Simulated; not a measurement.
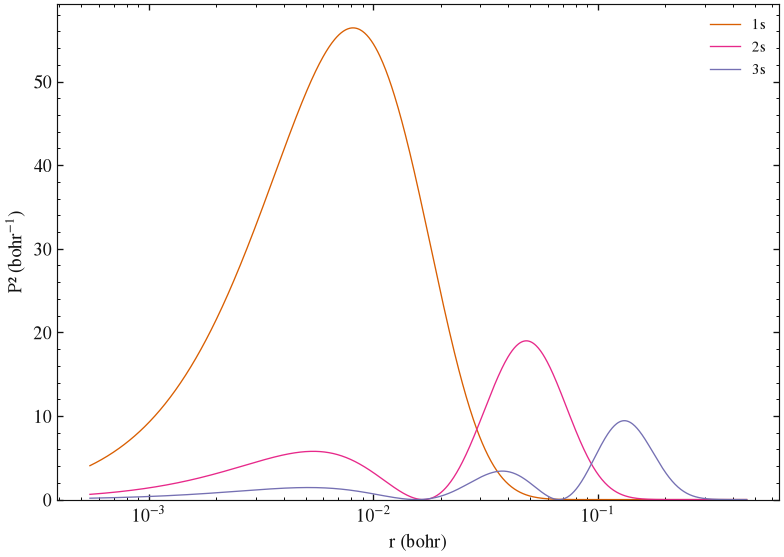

The uranium ion U⁷⁶⁺; electrons: [Ne] 3s2 3p4. Method: scalar-relativistic Kohn-Sham, SCAN, spin-unpolarised, spherical densities, finite nucleus; computed with the in-house radial solver.

The plot shows the radial probability densities P² of 1s, 2s and 3s.

Q: Describe it and give its main numbers.

Answer: 1s: outer maximum at 0.00813 bohr, ⟨r⟩ = 0.0137 bohr, 0 nodes, eigenvalue −123.0 keV; 2s: outer maximum at 0.0481 bohr, ⟨r⟩ = 0.0568 bohr, 1 node, eigenvalue −28.42 keV; 3s: outer maximum at 0.131 bohr, ⟨r⟩ = 0.139 bohr, 2 nodes, eigenvalue −11.31 keV.

The run behind this took 0.06 s of wall time on one thread (processor not recorded).
